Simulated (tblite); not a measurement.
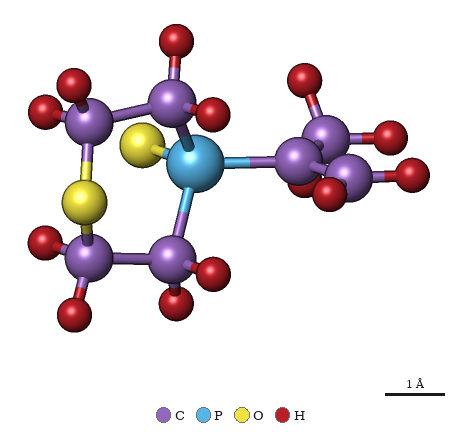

This is the input geometry for a relaxation of C7H13O2P. The picture is a ball-and-stick view, seen at a tilt.

Method: GFN2-xTB geometry optimisation, gas phase (tblite).

```xyz
23

C    -2.1602   -0.5601   -1.1042
C    -1.7764   -0.0960    0.0868
C    -2.7568    0.2048    1.1830
P    -0.1027    0.2014    0.5578
O     0.2542    0.7067    1.9448
C     0.5799    1.2629   -0.7116
C     2.1004    1.2106   -0.6370
O     2.5639   -0.1189   -0.8945
C     2.2763   -1.0424    0.1662
C     0.7790   -1.3352    0.2184
H    -3.2225   -0.7196   -1.3313
H    -1.4655   -0.7876   -1.8932
H    -2.6969    1.2631    1.4778
H    -3.7928    0.0169    0.8616
H    -2.5675   -0.3996    2.0632
H     0.2243    2.2888   -0.5546
H     0.2621    0.9224   -1.6929
H     2.4738    1.5388    0.3392
H     2.5289    1.8614   -1.3953
H     2.6468   -0.6347    1.1203
H     2.8179   -1.9557   -0.0394
H     0.4625   -1.7307   -0.7523
H     0.5665   -2.0704    0.9972
```

> Where does the relaxation end?

O5 moves most after the best rigid fit: 0.15 Å. By element the largest moves are O 0.15 Å, H 0.11 Å, C 0.08 Å, P 0.04 Å. Near-neighbour distances that change, for instance: C2–P4 1.764 → 1.831 Å, P4–C6 1.790 → 1.843 Å, P4–O5 1.519 → 1.468 Å, P4–C10 1.804 → 1.842 Å. Bond angles that change, for instance: C2–P4–O5 121.5° → 114.4°, O5–P4–C10 109.9° → 113.1°, P4–C6–C7 109.0° → 106.0°. The energy falls by 7.22 kcal/mol in 50 geometry steps.

Final geometry:

```xyz
23

C    -2.2301   -0.5568   -1.0870
C    -1.8594   -0.1058    0.1018
C    -2.7878    0.2216    1.2204
P    -0.0998    0.1783    0.5203
O     0.1260    0.6794    1.8813
C     0.6060    1.2755   -0.7807
C     2.1250    1.1948   -0.6230
O     2.6302   -0.0991   -0.8486
C     2.2945   -1.0171    0.1637
C     0.8099   -1.3841    0.1650
H    -3.2677   -0.7228   -1.3305
H    -1.5181   -0.7789   -1.8641
H    -2.6566    1.2648    1.5070
H    -3.8259    0.0451    0.9485
H    -2.5305   -0.3793    2.0924
H     0.2629    2.2956   -0.5986
H     0.3063    0.9607   -1.7785
H     2.3971    1.5342    0.3884
H     2.6237    1.8338   -1.3578
H     2.5604   -0.6046    1.1494
H     2.9104   -1.9006   -0.0290
H     0.5192   -1.8098   -0.7937
H     0.5994   -2.0982    0.9633
```

The end point in the same view:

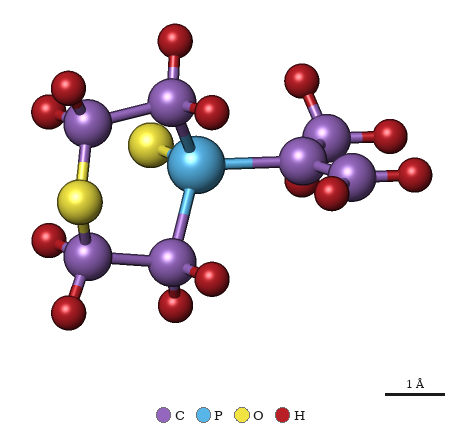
